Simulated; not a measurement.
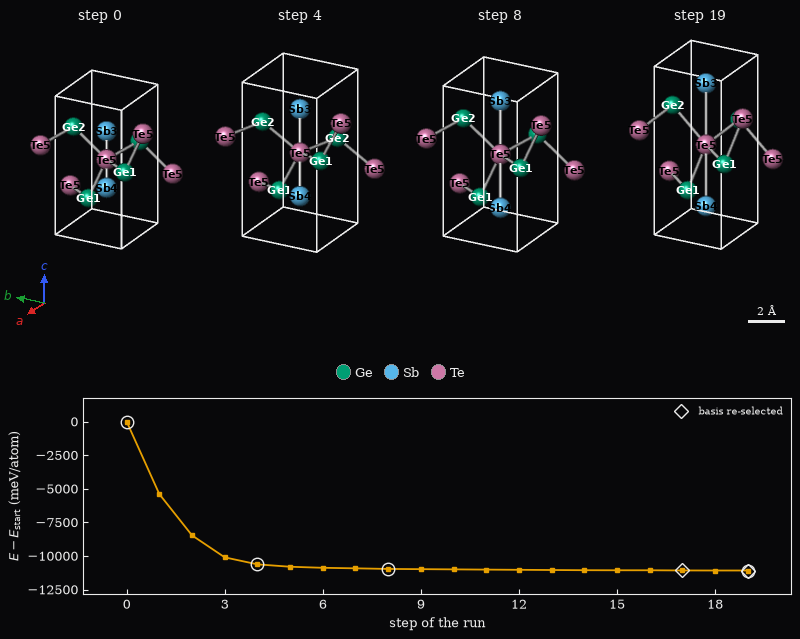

Frames of a relaxation of solid Ge2Sb2Te (a generated structure, set up in P-4m2) (coarse preliminary run), marked on the history of the run. The picture is a ball-and-stick view of the cell of the calculation, seen from a free direction.

Computed with DFT PBE, scalar-relativistic, plane waves, PAW. Set-up: plane-wave cutoff 420 eV; k-point mesh 4 × 4 × 2; occupations gaussian; smearing width 0.1 eV; no spin polarisation; cell and atoms relaxed; force threshold 0.04 eV/Å; at most 70 steps.

> What happens along the run?

After 17 accepted moves (19 points after the start) the energy has fallen by 11082 meV per atom. The largest force component goes from 78 to 0.04 eV/Å. The pressure goes from 138.24 to 0.02 GPa. The SCF was repeated twice at an unchanged geometry on a basis and grid sized afresh for the cell, which shifted the energy by 12.8 meV per atom at most. The largest moves relative to the cell, 1.63 Å, are those of Sb3 and Sb4. Sb4 goes along −c. Largest moves by element: Sb 1.63 Å, Ge 0.07 Å. Te stays in place. The drawn cell changes as follows: a = b 4.191 → 4.236 Å (+1.1 %), c 8.371 → 10.165 Å (+21.4 %); the volume changes by +24.0 %. Some distances before and after: Sb3–Sb4 4.957 → 2.755 Å, Sb3–Te5 1.707 → 3.705 Å, Ge1–Sb4 2.101 → 2.744 Å, Ge1–Te5 2.609 → 2.886 Å. New bonds form, among them: Sb3–Sb4 (4.96 → 2.75 Å). Bond angles that change, for instance: Te5–Ge2–Te5 106.9° → 94.4°, Ge1–Te5–Ge1 106.9° → 94.4°, Ge1–Te5–Ge2 110.8° → 117.5°. The space group stays P-4m2 (No. 115). From step 0 to 4: Sb atoms move most (0.74 Å), volume +41.6 %, energy −10625 meV per atom. From step 4 to 8: Sb atoms move most (0.66 Å), volume −4.0 %, energy −341 meV per atom. From step 8 to 19: Sb atoms move most (0.09 Å), volume −8.8 %, energy −116 meV per atom.

Limits of the set-up: the k-point mesh is coarse for a cell with partly filled bands.

Cost: the PBE cell relaxation behind this (5 atoms in its input) took 6.6 min of wall time on one thread of AMD EPYC (Zen 3), with a peak memory of 0.46 GiB. Command: `dft run input.yaml --threads 1 --pin off --max-ram 2560MiB --backend cpu --events-out ev --progress --plain --runs-dir out`. The host was shared, so the time is rough. The program was a development build.
